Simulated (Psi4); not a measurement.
**Run report: ZnBH$_{3}$O, energy and gradient calculation**

- system: ZnBH$_{3}$O, multiplicity 3, SMILES [BH2][Zn][OH]
- method: r2SCAN/cc-pVDZ, UKS (Psi4 1.11)

The run did not end well. The geometry is that of the parent species in another charge or spin state. The geometry comes from this level: PBE0-D4/def2-TZVP.

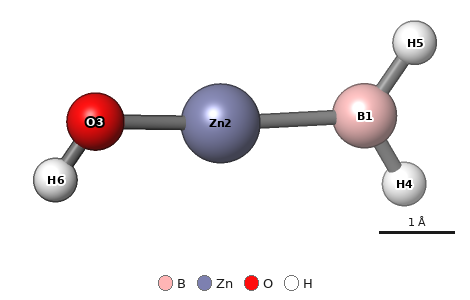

*The structure (ball-and-stick view, seen at a tilt; atoms are numbered from 1 in the order of the input). Sticks mark near contacts.*

Outcome

```tsv
quantity	value
outcome	stopped at the time limit
hardware	1 thread of AMD EPYC 7571, 12 GiB of memory available, shared host
wall time	5 min
peak memory	1.9 GiB
```

Diagnosis

The run was cut off by its time limit, so the output is incomplete.

Input file (input.in)
```
memory 1.6 GB

molecule {
  0 3
  B     -1.105600     0.409400    -0.906500
  Zn     0.421100    -0.026500     0.368400
  O      1.765400    -0.289800     1.510000
  H     -1.663900    -0.437200    -1.543000
  H     -1.498500     1.529200    -1.064800
  H      2.081400    -1.185100     1.636000
  symmetry c1
}

set basis cc-pVDZ
set reference uks
set puream true
set e_convergence 1e-09
set d_convergence 1e-08
set scf_type pk
set dft_radial_points 99
set dft_spherical_points 590
set maxiter 200

e, wfn = gradient("r2scan", return_wfn=True)
```

Launch command:
```bash
psi4 -n 1 input.in input.out
```

The program's output
```
Psi4 1.11 release

gradient() will perform analytic gradient computation.

   => Loading Basis Set <=

    Name: CC-PVDZ
    Role: ORBITAL
    Keyword: BASIS

         ---------------------------------------------------------
                                   SCF
                              UKS Reference
                        1 Threads,   1525 MiB Core
         ---------------------------------------------------------

  ==> Geometry <==

    Molecular point group: c1
    Full point group: C1

    Geometry (in Angstrom), charge = 0, multiplicity = 3:

       Center              X                  Y                   Z               Mass
    ------------   -----------------  -----------------  -----------------  -----------------
         B           -1.551513659966     0.429793060000    -1.297578270154    11.009305360000
         ZN          -0.024813659966    -0.006106940000    -0.022678270154    63.929142010000
         O            1.319486340034    -0.269406940000     1.118921729846    15.994914619570
         H           -2.109813659966    -0.416806940000    -1.934078270154     1.007825032230
         H           -1.944413659966     1.549593060000    -1.455878270154     1.007825032230
         H            1.635486340034    -1.164706940000     1.244921729846     1.007825032230

  Running in c1 symmetry.

  Rotational constants: A =      6.13414  B =      0.14551  C =      0.14213 [cm^-1]
  Rotational constants: A = 183896.76859  B =   4362.17352  C =   4261.09767 [MHz]
  Nuclear repulsion =  145.275220650262696

  Charge       = 0
  Multiplicity = 3
  Electrons    = 46
  Nalpha       = 24
  Nbeta        = 22

  ==> Algorithm <==

  SCF Algorithm Type is PK.
  DIIS enabled.
  MOM disabled.
  Fractional occupation disabled.
  Guess Type is SAD.
  Energy threshold   = 1.00e-09
  Density threshold  = 1.00e-08
  Integral threshold = 1.00e-12

  ==> Primary Basis <==

  Basis Set: CC-PVDZ
    Blend: CC-PVDZ
    Number of shells: 36
    Number of basis functions: 86
    Number of Cartesian functions: 94
    Spherical Harmonics?: true
    Max angular momentum: 3

  ==> DFT Potential <==

   => LibXC <=

    Version 7.1.2

   => Composite Functional: R2SCAN <=

    r2SCAN Meta-GGA XC Functional  (0.1021/acs.jpclett.0c02405)

    Deriv               =              1
    GGA                 =           TRUE
    Meta                =           TRUE

    Exchange Hybrid     =          FALSE
    MP2 Hybrid          =          FALSE

   => Exchange Functionals <=

    1.0000   XC_MGGA_X_R2SCAN

   => Correlation Functionals <=

    1.0000   XC_MGGA_C_R2SCAN

   => LibXC Density Thresholds  <==

    XC_MGGA_C_R2SCAN:  1.00E-15
    XC_MGGA_X_R2SCAN:  1.00E-11

   => Molecular Quadrature <=

    Radial Scheme          =       TREUTLER
    Pruning Scheme         =           NONE
    Nuclear Scheme         =       TREUTLER

    Blocking Scheme        =         OCTREE
    BS radius alpha        =              1
    Pruning alpha          =              1
    Radial Points          =             99
    Spherical Points       =            590
    Total Points           =         336712
    Total Blocks           =           2470
    Max Points             =            256
    Max Functions          =             86
    Weights Tolerance      =       1.00E-15

  ==> Integral Setup <==

  Using in-core PK algorithm.
   Calculation information:
      Number of atoms:                   6
      Number of AO shells:              36
      Number of primitives:            233
      Number of atomic orbitals:        94
      Number of basis functions:        86

      Integral cutoff                 1.00e-12
      Number of threads:                 1

  Performing in-core PK
  Using 13998822 doubles for integral storage.
  We computed 209790 shell quartets total.
  Whereas there are 222111 unique shell quartets.

  ==> DiskJK: Disk-Based J/K Matrices <==

    J tasked:                  Yes
    K tasked:                   No
    wK tasked:                  No
    Memory [MiB]:              417
    Schwarz Cutoff:          1E-12

  Cached 33.4% of DFT collocation blocks in 0.572 [GiB].

  Minimum eigenvalue in the overlap matrix is 2.8099935560E-03.
  Reciprocal condition number of the overlap matrix is 5.8669514323E-04.
    Using symmetric orthogonalization.

  ==> Pre-Iterations <==

  SCF Guess: Superposition of Atomic Densities via on-the-fly atomic UHF (no occupation information).

   -------------------------
    Irrep   Nso     Nmo
   -------------------------
     A         86      86
   -------------------------
    Total      86      86
   -------------------------

  ==> Iterations <==

                        Total Energy        Delta E     RMS |[F,P]|

   @UKS iter SAD: -1878.09937566122585   -1.87810e+03   0.00000e+00
   @UKS iter   1: -1878.20056641811470   -1.01191e-01   4.69336e-02 DIIS/ADIIS
   @UKS iter   2: -1831.40076275155548    4.67998e+01   1.04983e-01 ADIIS
   @UKS iter   3: -1878.42247180609979   -4.70217e+01   4.74743e-02 DIIS/ADIIS
   @UKS iter   4: -1880.83045404617837   -2.40798e+00   7.60758e-03 DIIS/ADIIS
   @UKS iter   5: -1879.74692797837224    1.08353e+00   1.56145e-02 DIIS/ADIIS
   @UKS iter   6: -1881.03319374093803   -1.28627e+00   5.16405e-03 DIIS/ADIIS
   @UKS iter   7: -1881.07756601498363   -4.43723e-02   2.58674e-03 DIIS/ADIIS
   @UKS iter   8: -1881.10973081443171   -3.21648e-02   1.60630e-03 DIIS/ADIIS
   @UKS iter   9: -1881.11955450433379   -9.82369e-03   4.65031e-04 DIIS/ADIIS
   @UKS iter  10: -1881.12041833399189   -8.63830e-04   1.58517e-04 DIIS/ADIIS
   @UKS iter  11: -1881.12052637182614   -1.08038e-04   4.83021e-05 DIIS
```
